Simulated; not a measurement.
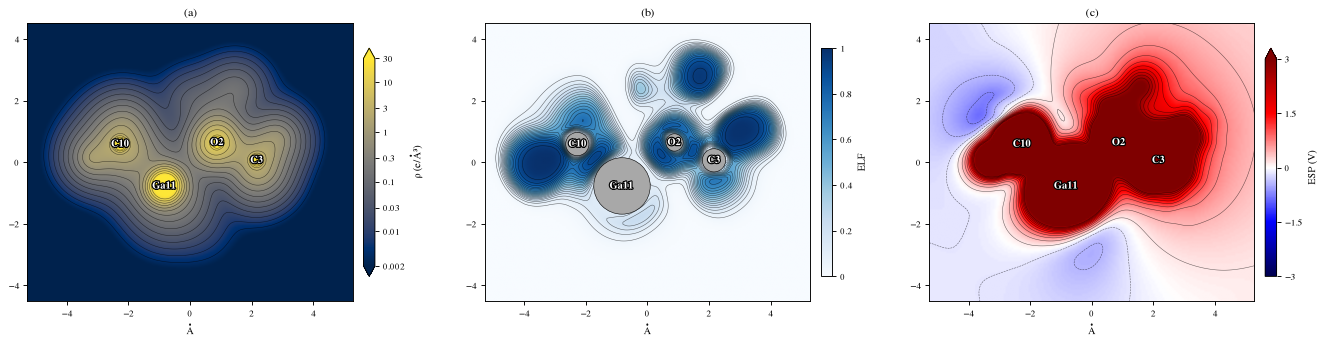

C₅H₁₅GaO. (a) electron density; (b) ELF; (c) molecular electrostatic potential on the plane of atoms O2, Ga11 and C10. Grey discs cover the atomic cores in the ELF map.

Geometry: PBE0-D4/def2-TZVP.

Theory: RKS PBE0-D4/def2-TZVPPD.

Input file:

```
crystal:
  periodic: [false, false, false]
  atoms:
    - {symbol: C, position_ang: [1.334910, 0.129283, -1.732628]}
    - {symbol: O, position_ang: [0.285786, 0.686738, -0.963813]}
    - {symbol: C, position_ang: [-0.851441, 1.000925, -1.745347]}
    - {symbol: H, position_ang: [1.018093, -0.809476, -2.199817]}
    - {symbol: H, position_ang: [2.166442, -0.060793, -1.057107]}
    - {symbol: H, position_ang: [1.644245, 0.836423, -2.508631]}
    - {symbol: H, position_ang: [-1.259878, 0.100492, -2.216657]}
    - {symbol: H, position_ang: [-1.594146, 1.433259, -1.077806]}
    - {symbol: H, position_ang: [-0.582962, 1.727763, -2.518332]}
    - {symbol: C, position_ang: [1.746658, -0.251650, 1.670264]}
    - {symbol: Ga, position_ang: [-0.120238, -0.277744, 0.986273]}
    - {symbol: C, position_ang: [-1.381794, 1.095288, 1.676726]}
    - {symbol: C, position_ang: [-0.854335, -1.983928, 0.269433]}
    - {symbol: H, position_ang: [1.742352, -0.436144, 2.749061]}
    - {symbol: H, position_ang: [2.216632, 0.724135, 1.517789]}
    - {symbol: H, position_ang: [2.381872, -1.017471, 1.217533]}
    - {symbol: H, position_ang: [-1.496632, 0.976132, 2.758562]}
    - {symbol: H, position_ang: [-2.380743, 1.021591, 1.238964]}
    - {symbol: H, position_ang: [-1.002741, 2.107163, 1.507513]}
    - {symbol: H, position_ang: [-1.118624, -2.650188, 1.096664]}
    - {symbol: H, position_ang: [-0.130085, -2.520139, -0.350256]}
    - {symbol: H, position_ang: [-1.763672, -1.831757, -0.318591]}
basis:
  gaussian: {orbitals: "def2-TZVPPD.json"}
hamiltonian: {xc: pbe0, dispersion: d4}
output: {orbitals: {seedname: orbitals}}
```

Command:

```sh
dft run in.yaml --threads 4 --pin off --events-out ev --progress --plain --max-ram 41984MiB --backend cuda --devices 0, --max-vram 37GiB
```

### What do the fields say about this system?

- Atoms in the plane: O, C and Ga.
- C–O (1.42 Å): ρ at the midpoint is about 2 e/Å³, with its minimum of 1.7 e/Å³ about 0.5 Å from C; the ELF peaks at about 0.90 between the atoms, as expected for a polar covalent bond.
- C–Ga (1.99 Å): the density is about 0.75 e/Å³ at the midpoint; the ELF peaks at about 0.95 in the valence shell of C, 0.7 Å from its nucleus, and is about 0.55 at the midpoint.
- Ga–O (2.21 Å): ρ is about 0.33 e/Å³ halfway; the ELF is about 0.20 at the midpoint.
- Outside the dense part of the molecule the potential is most negative (−0.8 V) near C10.

The PBE0-D4/def2-TZVPPD run behind this (22 atoms in its input) took 4.1 s of wall time on one NVIDIA H100 GPU, with 4 threads (processor not recorded). The GPU was shared, and the program was a development build.
